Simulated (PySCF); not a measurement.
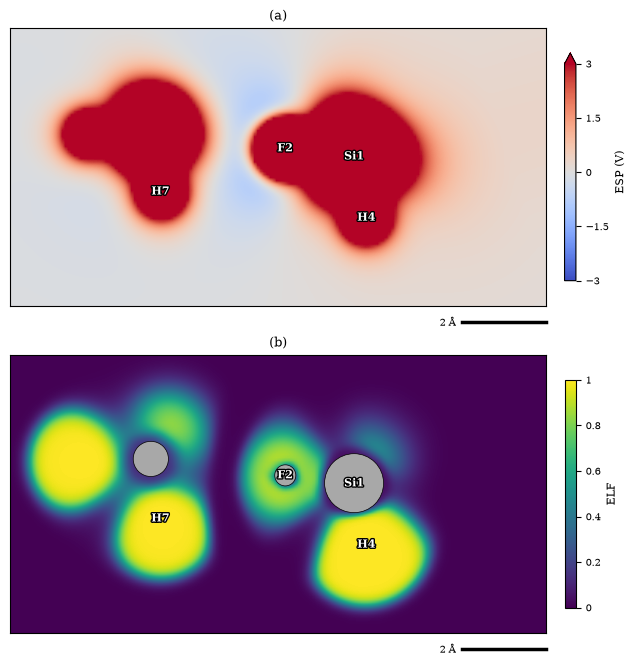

Figure. FH3Si···AsH3 (SMILES F[SiH3].[AsH3]). (a) electrostatic potential; (b) ELF on the plane of atoms F2, Si1 and H4. Grey discs cover the atomic cores in the ELF map.

Geometry: PBE0-D3(BJ)/def2-SVPD.

Method: PySCF, PBE0-D3(BJ)/def2-TZVPD, SCF density, gas phase.

```yaml
atoms:
  - { symbol: Si, position_ang: [-0.3625, 0.2169, -0.3568] }
  - { symbol: F, position_ang: [1.1159, -0.3168, 0.1200] }
  - { symbol: H, position_ang: [-0.9180, 1.0424, 0.7482] }
  - { symbol: H, position_ang: [-0.1730, 1.0254, -1.5904] }
  - { symbol: H, position_ang: [-1.2100, -0.9762, -0.6186] }
  - { symbol: As, position_ang: [3.9205, -1.8980, 0.7189] }
  - { symbol: H, position_ang: [4.2154, -0.7038, -0.1790] }
  - { symbol: H, position_ang: [3.5474, -0.9997, 1.8903] }
  - { symbol: H, position_ang: [5.3752, -1.9854, 1.1750] }
```

Read the bonding off the picture.

Answer. The section cuts through Si, F and H sites.
Si–F (1.64 Å): the ELF peaks at about 0.85 in the valence shell of F, 0.5 Å from its nucleus, and is about 0.60 at the midpoint.
Si–H (1.49 Å): the ELF climbs to about 1 towards the hydrogen, as it does in any bond to H.
The ELF also peaks beside F2, away from the bonds: lone-pair regions.
Outside the dense part of the complex the potential is most negative (−0.8 V) near F2.

The PySCF run behind this (9 atoms in its input) took 37 s of wall time on one thread of Arm Neoverse N1, with a peak memory of 0.61 GiB. The host was shared, so the time is rough.
